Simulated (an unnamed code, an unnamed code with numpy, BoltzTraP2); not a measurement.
# Carriers in Li3TeBr (invented, antiperovskite type), part 2 of 3

Aim: where do the bands of Li3TeBr (invented, antiperovskite type) have their extrema, how heavy are electrons and holes, and what Seebeck coefficient follows?

unnamed code; DFT PBEsol, scalar-relativistic, plane waves, PAW.

So far, gap on the ground-state mesh (eV): step 2 (a first look on a coarse mesh) 2.39; step 3 (relaxing the structure) 3.10; step 5 (tight relaxation) 3.10. The relaxed cell has a = 5.156 Å (conventional setting).

### Step 6. Band mesh and path

Transport needs the bands over the whole zone. They are solved at fixed density on 10×10×10 points, with empty bands.

input.yaml reads:

```yaml
crystal:
  lattice:
    - [5.156038586, 0.0, 0.0]
    - [0.0, 5.156038586, 0.0]
    - [0.0, 0.0, 5.156038586]
  atoms:
    - { symbol: Br, position: [0.0, 0.0, 0.0] }
    - { symbol: Te, position: [0.5, 0.5, 0.5] }
    - { symbol: Li, position: [0.5, 0.5, 0.0] }
    - { symbol: Li, position: [0.5, 0.0, 0.5] }
    - { symbol: Li, position: [0.0, 0.5, 0.5] }
kpoints:
  mp_grid: { grid: [6, 6, 6] }
  band_path:
    path:
      - [[0.0, 0.0, 0.0], [0.0, 0.5, 0.0], [0.5, 0.5, 0.0], [0.0, 0.0, 0.0], [0.5, 0.5, 0.5], [0.0, 0.5, 0.0]]
      - [[0.5, 0.5, 0.5], [0.5, 0.5, 0.0]]
    npoints: 8
hamiltonian:
  xc: pbesol
scf:
  occupations: { method: gaussian, width: 0.01 }
  n_extra_bands: 11
output:
  eigenvalues: true
  boltztrap: { nscf_kmesh: [10, 10, 10] }
checkpoint:
  read: start.run
  write: ck
  compress: false
  write_wavefunctions: false
  write_every: 100000
```

Run with:

```sh
> dft run input.yaml --threads 4 --pin off --max-ram 9216MiB --backend cpu --events-out ev --progress --plain --runs-dir out
```

Numbers of over 12 decimals in the logs are rounded to 6 here.

Output:

```text
Warning: checkpoint.read: basis.xc_grid differs: saved 2, current 1 (points along each axis for each point of the dense box; where the key is left out runs that use forces, runs that use the stress, dielectric runs by a finite field, finite-displacement phonons, runs of phonons.displacement_patterns under a GGA or a meta-GGA, phonons by method: dfpt, dielectric runs by the response, runs on support functions, runs on [...]
[...]
Crystal: 5 atoms, lattice volume = 137.072 Å³
Basis set: ecut = 420 eV, 2721 PW (Γ)
Bands: 27, of which v1, the nominal top of the filled ones, is band 16 counted from 1 (15 counted from 0)
Symmetry: 48 space group operations
[...]
k-points: 20 of 216
[...]
SCF iter   3: F=-10251.774801 eV  HF=-10251.774801 eV  |F-HF|=2.64e-10  |Δ(HF+E_count)|=  4.44e-10  Δρ=5.44e-7  dr2=1.34e-10  ethr=1.70e-12  ⟨swp⟩=1.0  Hψ=1272  notcnv=0
SCF 1 converged in 3 iterations: F = -10251.774801 eV  dr2 = 1.34e-10
[...]
NSCF: frozen V_eff on 50 k-points
[...]
SCF converged after 3 iterations
Free energy (F): -10251.774801 eV
[...]
Internal energy: -10251.774801 eV  (E = F + TS)
E sigma→0 (E₀):  -10251.774801 eV
Fermi energy:    2.828636 eV
[...]
--- Band table (eV; the first three rows and the last of 20) ---
  k-point 0: bands = [... 12 lower, -0.2518, 1.0438, 1.0438, 1.0438, 4.3800, 6.1636, 6.1636, 9.2483, ... 7 higher]
  k-point 1: bands = [... 12 lower, -0.1689, 0.8102, 0.9630, 0.9630, 4.8289, 6.2576, 6.4297, 8.2207, ... 7 higher]
  k-point 2: bands = [... 12 lower, 0.0592, 0.3786, 0.7357, 0.7357, 5.8461, 6.5212, 6.9612, 7.6292, ... 7 higher]
  k-point 19: bands = [... 12 lower, 0.0222, 0.3082, 0.3082, 0.3082, 6.1530, 6.1530, 6.1530, 9.0473, ... 7 higher]
```

Run time: 1.1 s. Hardware: 4 threads of AMD EPYC 9R45 (Zen 5), shared host; peak memory 0.49 GiB; 3.9 s of CPU time.

Numbers from this step:

```
free energy     : -10251.7748 eV
energy per atom : -2050.3550 eV
```

The electronic bands at the labelled points (eV, zero at the Fermi level of the run; v1 is the highest filled band, c1 the lowest empty one):

```tsv
point	v4	v3	v2	v1	c1	c2	c3	c4
Γ	-3.08	-1.78	-1.78	-1.78	1.55	3.33	3.33	6.42
X	-2.52	-2.52	-2.34	-2.34	3.93	3.93	4.08	4.63
M	-2.38	-2.25	-1.55	-1.55	1.65	3.60	3.79	3.79
Γ	-3.08	-1.78	-1.78	-1.78	1.55	3.33	3.33	6.42
R	-2.81	-2.52	-2.52	-2.52	3.32	3.32	3.32	6.22
X	-2.52	-2.52	-2.34	-2.34	3.93	3.93	4.08	4.63
jump to R	-2.81	-2.52	-2.52	-2.52	3.32	3.32	3.32	6.22
M	-2.38	-2.25	-1.55	-1.55	1.65	3.60	3.79	3.79
```

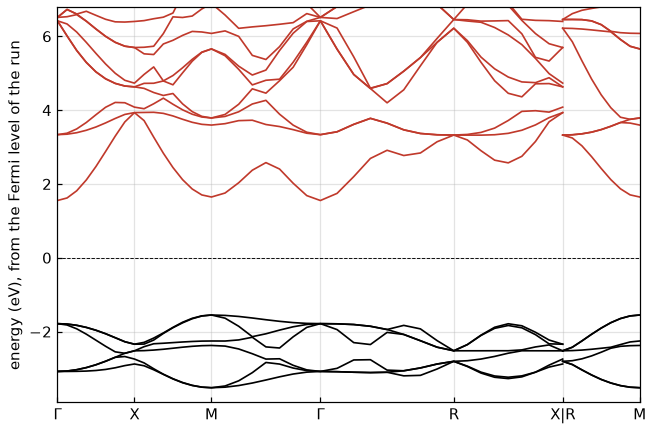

Electronic bands along the path; lines of filled and empty bands in two colours.

The path shows an indirect gap of 3.10 eV (valence top at M, conduction bottom at Γ). The least direct gap is 3.20 eV.

### Step 7. Effective masses

The curvature is taken from levels at small steps around each extremum, in 13 directions and at two step lengths.

input.yaml, the sections that differ from step 6:

```yaml
kpoints:
  mp_grid: { grid: [6, 6, 6] }
output:
  eigenvalues: true
  eigenstates:
    kpoints:
      - [0.0, 0.0, 0.0]
      - [0.006564872, 0.0, 0.0]
      - [0.0, 0.006564872, 0.0]
      - [0.0, 0.0, 0.006564872]
      - [0.004642066, 0.004642066, 0.0]
      - [0.004642066, -0.004642066, 0.0]
      - [0.004642066, 0.0, 0.004642066]
      - [0.004642066, 0.0, -0.004642066]
      [... 151 more points cut here ...]
# crystal, hamiltonian, scf, checkpoint: as in step 6
```

Output:

```text
[...]
Crystal: 5 atoms, lattice volume = 137.072 Å³
Basis set: ecut = 420 eV, 2721 PW (Γ)
Bands: 27, of which v1, the nominal top of the filled ones, is band 16 counted from 1 (15 counted from 0)
Symmetry: 48 space group operations
[...]
k-points: 20 of 216
[...]
SCF iter   3: F=-10251.774801 eV  HF=-10251.774801 eV  |F-HF|=2.64e-10  |Δ(HF+E_count)|=  4.44e-10  Δρ=5.44e-7  dr2=1.34e-10  ethr=1.70e-12  ⟨swp⟩=1.0  Hψ=1272  notcnv=0
SCF 1 converged in 3 iterations: F = -10251.774801 eV  dr2 = 1.34e-10
[...]
SCF converged after 3 iterations
Free energy (F): -10251.774801 eV
[...]
Internal energy: -10251.774801 eV  (E = F + TS)
E sigma→0 (E₀):  -10251.774801 eV
Fermi energy:    2.828636 eV
[...]
--- Band table (eV; the first three rows and the last of 20) ---
  k-point 0: bands = [... 12 lower, -0.2518, 1.0438, 1.0438, 1.0438, 4.3800, 6.1636, 6.1636, 9.2483, ... 7 higher]
  k-point 1: bands = [... 12 lower, -0.1689, 0.8102, 0.9630, 0.9630, 4.8289, 6.2576, 6.4297, 8.2207, ... 7 higher]
  k-point 2: bands = [... 12 lower, 0.0592, 0.3786, 0.7357, 0.7357, 5.8461, 6.5212, 6.9612, 7.6292, ... 7 higher]
  k-point 19: bands = [... 12 lower, 0.0222, 0.3082, 0.3082, 0.3082, 6.1530, 6.1530, 6.1530, 9.0473, ... 7 higher]
```

Wall time 1.7 s (4 threads); peak memory 0.58 GiB; 6.1 s of CPU time.

Numbers from this step:

* gap: 3.103 eV
* least direct gap at the extrema: 3.198 eV

Principal masses from central differences at 0.008 and 0.03 1/Å; none where several bands meet, where no mass tensor could be fitted or where the gap at the point is too small for a parabola. Band extrema:

```tsv
band	point	k1	k2	k3	valleys in the zone	degeneracy	E - E_VBM (eV)	direct gap there (eV)	m1 (m_e)	m2 (m_e)	m3 (m_e)	DOS mass of one valley (m_e)	conductivity mass (m_e)	non-parabolicity (1/eV)
conduction	Γ	0	0	0	1	1	3.103	3.336	0.319	0.319	0.319	0.319	0.319	-
conduction	M	0	-0.5	-0.5	3	1	3.198	3.198	0.378	0.394	0.394	0.389	0.388	-
valence	M	0	-0.5	-0.5	3	2	0	3.198	-	-	-	-	-	-
```

Cartesian directions of the cell. Directional masses, by row:

```tsv
band	point	branch from the edge	offset from the edge (eV)	m along 100 (m_e)	m along 010 (m_e)	m along 001 (m_e)	m along 110 (m_e)	m along 101 (m_e)	m along 011 (m_e)	m along 111 (m_e)
conduction	Γ	1	0	0.319	0.319	0.319	0.319	0.319	0.319	0.319
conduction	M	1	0	0.378	0.394	0.394	0.386	0.386	0.394	0.388
valence	M	1	0	0.904	0.972	0.972	0.94	0.94	4.26	1.9
valence	M	2	0	0.904	0.821	0.821	0.866	0.866	0.496	0.584
```

The band alignment (eV, zero at the valence-band maximum):

```tsv
	energy (eV)
conduction Γ	3.10
conduction M	3.20
valence M	0.00
valence M	0.00
```

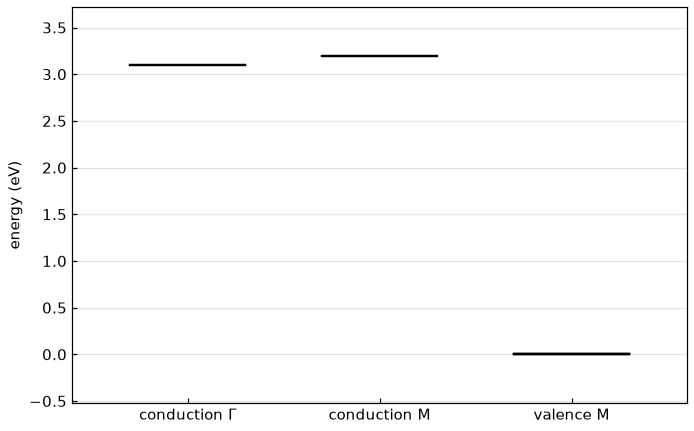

Band alignment.

The refined gap is 3.103 eV, within a few meV of the value on the ground-state mesh. Spin–orbit coupling is left out, and with these heavy atoms it can move the edges and change the masses.

### Step 8. Boltzmann transport at constant relaxation time

Boltzmann transport with one relaxation time: doping only moves the chemical potential, and τ drops out of the Seebeck and Hall coefficients.

This step: DFT PBEsol, scalar-relativistic, plane waves, PAW (unnamed code with numpy post-processing).

Numbers from this step:

| Item | Value |
| --- | --- |
| hole density-of-states mass at 300 K | 4.22 m_e, all valleys |
| electron density-of-states mass at 300 K | 0.341 m_e, all valleys; rough where light |
| gap used | 3.103 eV |

Rigid bands, constant relaxation time; rows that the mesh does not resolve are left out; x, y and z agree. Transport, by row, the first 40 of 48 rows:

```tsv
T (K)	doping (cm^-3, + holes)	mu - E_VBM (eV)	S x (uV/K)	sigma/tau x (1/(Ω m s))	kappa_e/tau x (W/(m K s))	S² sigma/tau x (W/(m K² s))	R_H, B along z (cm³/C)	Lorenz number (1e-8 V²/K²)	conductivity mass (m_e)	minority/majority carriers	mean S with tau ~ 1/DOS (uV/K)
300	-1.00e21	3.522	-29.9	6.10e19	4.38e14	5.45e10	-0.00623	2.39	0.462	1.50e-60	-13.5
300	-3.00e20	3.337	-62.5	2.07e19	1.42e14	8.08e10	-0.0209	2.29	0.409	6.40e-57	-33.7
300	-1.00e20	3.246	-108.1	7.35e18	5.06e13	8.58e10	-0.0628	2.3	0.384	6.50e-55	-39.7
300	-3.00e19	3.181	-158.2	2.35e18	1.83e13	5.87e10	-0.209	2.6	0.36	2.60e-53	-45.5
300	-1.00e19	3.135	-211.5	8.12e17	6.61e12	3.63e10	-0.627	2.71	0.347	4.80e-52	-110
300	-3.00e18	3.094	-294.5	2.48e17	1.98e12	2.16e10	-2.09	2.65	0.34	7.60e-51	-202
300	-1.00e18	3.063	-382.7	8.34e16	6.55e11	1.22e10	-6.26	2.62	0.338	7.70e-50	-292.7
300	-1.00e17	3.002	-578.1	8.37e15	6.52e10	2.80e9	-62.6	2.6	0.337	8.10e-48	-489.2
300	1.00e17	0.1987	893.2	2.74e15	1.45e10	2.19e9	50.8	1.76	1.03	8.10e-48	828.8
300	1.00e18	0.1391	694.8	2.74e16	1.45e11	1.32e10	5.07	1.76	1.03	8.10e-50	630.4
300	3.00e18	0.1107	600.2	8.22e16	4.35e11	2.96e10	1.69	1.76	1.03	9.00e-51	536
300	1.00e19	0.0793	496.7	2.74e17	1.45e12	6.76e10	0.507	1.77	1.03	8.00e-52	432.9
300	3.00e19	0.0502	402.7	8.20e17	4.35e12	1.33e11	0.169	1.77	1.03	8.70e-53	340.2
300	1.00e20	0.0169	301.3	2.72e18	1.45e13	2.47e11	0.0502	1.78	1.04	7.20e-54	242.7
300	3.00e20	-0.0177	212.1	8.06e18	4.38e13	3.62e11	0.0165	1.81	1.05	6.30e-55	161.1
300	1.00e21	-0.0687	124.2	2.55e19	1.51e14	3.93e11	0.00473	1.97	1.11	2.60e-56	79.3
600	-1.00e21	3.514	-59.2	6.01e19	8.19e14	2.10e11	-0.00625	2.27	0.469	2.40e-30	-27.8
600	-3.00e20	3.322	-114.6	2.02e19	2.57e14	2.65e11	-0.0209	2.12	0.419	3.30e-28	-62.2
600	-1.00e20	3.216	-181.1	7.08e18	9.07e13	2.32e11	-0.0629	2.13	0.398	7.50e-27	-87.5
600	-3.00e19	3.132	-262.9	2.20e18	2.99e13	1.52e11	-0.21	2.26	0.384	1.30e-25	-141.3
600	-1.00e19	3.066	-346.4	7.46e17	1.05e13	8.95e10	-0.631	2.34	0.378	1.40e-24	-218.6
600	-3.00e18	3.001	-445.2	2.25e17	3.22e12	4.47e10	-2.1	2.38	0.375	1.60e-23	-315.9
600	-1.00e18	2.943	-538.3	7.52e16	1.08e12	2.18e10	-6.31	2.39	0.374	1.50e-22	-408.7
600	-1.00e17	2.824	-736	7.53e15	1.08e11	4.08e9	-63.1	2.39	0.374	1.50e-20	-606.3
600	1.00e17	0.4634	985.3	2.28e15	2.17e10	2.21e9	45.2	1.59	1.24	1.50e-20	923.4
600	1.00e18	0.3443	786.9	2.28e16	2.17e11	1.41e10	4.52	1.59	1.24	1.50e-22	725
600	3.00e18	0.2875	692.2	6.84e16	6.52e11	3.28e10	1.51	1.59	1.24	1.70e-23	630.4
600	1.00e19	0.2251	588.6	2.28e17	2.17e12	7.89e10	0.451	1.59	1.24	1.50e-24	526.7
600	3.00e19	0.1679	494.1	6.82e17	6.52e12	1.67e11	0.15	1.59	1.24	1.70e-25	432.4
600	1.00e20	0.1044	391.1	2.26e18	2.17e13	3.46e11	0.0448	1.6	1.24	1.40e-26	329.8
600	3.00e20	0.044	298.6	6.69e18	6.48e13	5.97e11	0.0147	1.61	1.26	1.50e-27	238.2
600	1.00e21	-0.0301	202.1	2.12e19	2.12e14	8.67e11	0.00415	1.66	1.33	1.10e-28	143.3
900	-1.00e21	3.5	-86.2	5.85e19	1.12e15	4.35e11	-0.00627	2.13	0.481	4.20e-20	-42.4
900	-3.00e20	3.296	-155.6	1.95e19	3.52e14	4.72e11	-0.021	2.01	0.434	1.90e-18	-89.3
900	-1.00e20	3.171	-233	6.78e18	1.22e14	3.68e11	-0.0631	2	0.416	2.90e-17	-137.4
900	-3.00e19	3.062	-326.7	2.08e18	3.82e13	2.22e11	-0.211	2.04	0.407	4.00e-16	-213.4
900	-1.00e19	2.971	-417.4	6.98e17	1.30e13	1.22e11	-0.633	2.06	0.404	3.80e-15	-298.6
900	-3.00e18	2.876	-519.6	2.10e17	3.92e12	5.67e10	-2.11	2.07	0.402	4.40e-14	-398.8
900	-1.00e18	2.79	-613.8	7.01e16	1.31e12	2.64e10	-6.33	2.08	0.402	4.00e-13	-492.5
900	-1.00e17	2.611	-812.1	7.01e15	1.31e11	4.62e9	-63.3	2.08	0.402	4.00e-11	-690.4
```

Mean of the diagonal. Table of Seebeck coefficient by p-type doping:

```tsv
p-type doping (cm^-3)	300 K (μV/K)	600 K (μV/K)	900 K (μV/K)
1.0e17	893	985	1036
1.0e18	695	787	838
3.0e18	600	692	743
1.0e19	497	589	640
3.0e19	403	494	545
1.0e20	301	391	442
3.0e20	212	299	348
1.0e21	124	202	248
```

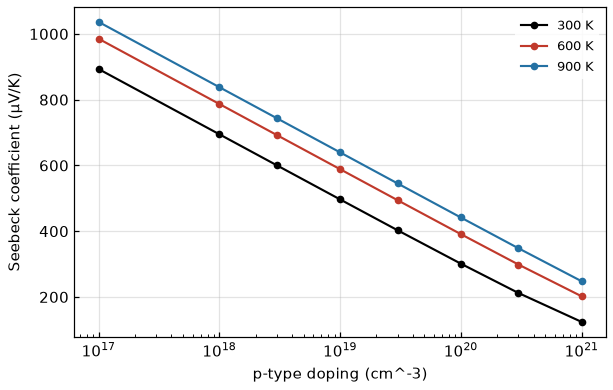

Seebeck coefficient against p-type doping.

The density of states has structure finer than the step of the table below, so its rows give means over 0.25 eV, whole bins alone (the curve runs from -1.5 to 4.58 eV). Peaks (eV: height): -1.180: 6.58, -0.940: 8.66, -0.260: 13.6, 4.140: 2.99.

Density of states against energy, zero at the valence-band maximum; means over each step:

```tsv
energy (eV)	density of states (states/eV/cell)
-1.25	5.21
-1.00	5.55
-0.75	6.64
-0.50	5.80
-0.25	8.78
0.00	1.21
0.25	0
0.50	0
0.75	0
1.00	0
1.25	0
1.50	0
1.75	0
2.00	0
2.25	0
2.50	0
2.75	0
3.00	0.00225
3.25	0.220
3.50	0.622
3.75	1.06
4.00	1.81
4.25	2.63
```

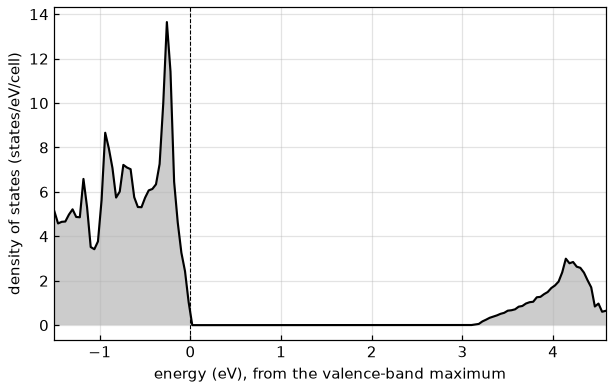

Density of states against energy.

Settings: bands on 10×10×10 points, 416 star functions (5 a point), sums on 70×70×70; no shift of the gap.

The thermal density-of-states mass of electrons, 0.34 mₑ, agrees with 0.32 mₑ from the curvature and the valley count.

### Step 9. BoltzTraP2

A public code on the same bands checks the own sums.

This step: DFT PBEsol, scalar-relativistic, plane waves, PAW; rigid bands, constant relaxation time (BoltzTraP2 26.3.1).

Run with:

```sh
> btp2 -vv -n 4 interpolate -m 5 -e -0.13 -E 0.13 boltztrap.boltztrap
> btp2 -vv -n 4 integrate interpolation.bt2 300:801:250
```

Output:

```text
[... loader messages cut ...]
INFO    │ successfully loaded a VASP calculation
INFO    │ Fermi energy: 0.103950
INFO    │ Number of independent second-order linear response tensors: 1
INFO    │ Nvalence (before BANDANA) = 32.0
INFO    │ BANDANA output
INFO    │ 10 -0.025453 0.000816646 True
INFO    │ 11 -0.025453 0.00646748 True
INFO    │ 12 -0.00925292 0.016619 True
INFO    │ 13 0.00827133 0.038360 True
INFO    │ 14 0.011326 0.046935 True
INFO    │ 15 0.011326 0.046935 True
INFO    │ 16 0.160964 0.248441 True
INFO    │ 17 0.226013 0.248804 True
INFO    │ 18 0.226120 0.263083 True
INFO    │ Nvalence (after BANDANA chops off low and high lying bands) = 12.0
INFO    │ there are 56 irreducible k points in the input
INFO    │ 280 irreducible k points have been requested
INFO    │ 48 unique rotations
INFO    │ 13440 total k points in the sphere
INFO    │ 393 irreducible k points have been generated
INFO    │ the interpolation took 0.0192 s
INFO    │ about to save the results to <dir>
INFO    │ saving the results took 0.0188 s
INFO    │ successfully loaded a BT2 calculation
INFO    │ Fermi energy: 0.103950
INFO    │ sucessfully loaded interpolation.bt2
INFO    │ rebuilding the bands took 0.0978 s
INFO    │ computing the DOS took 0.0471 s
INFO    │ smoothing the DOS took 0.000361 s
INFO    │ Temperatures: [300. 550. 800.]
INFO    │ Fermi level from DFT: 0.103950
INFO    │ Refined Fermi level: 0.103898
INFO    │ Intrinsic chemical potential for each T: [0.1038979 0.1038979 0.1038979]
INFO    │ Chemical potentials: [-1.89240492e-03 -1.41800892e-03 -9.43612932e-04 -4.69216939e-04
INFO    │  ...
INFO    │ computing the FD moments took 0.0735 s
INFO    │ trace output file: interpolation.trace
INFO    │ conductivity/seebeck output file: interpolation.condtens
INFO    │ Hall coefficient output file: interpolation.halltens
INFO    │ JSON output file: interpolation.btj
```

Wall time 2.1 s (4 threads); peak memory 0.6 GiB.

[end of part 2 of 3]

[Launcher and loader lines and one remark on files are left out of these logs.]

[Logs are printed without paths, hosts, clocks, repeated set-up lines and the standing remarks that a program may print on its own settings, such as how far it seeks lower states.]

[Hosts, paths, dates, database ids (printed as entryN), source tags and the programs' standing remarks are cut or masked in the printed files.]
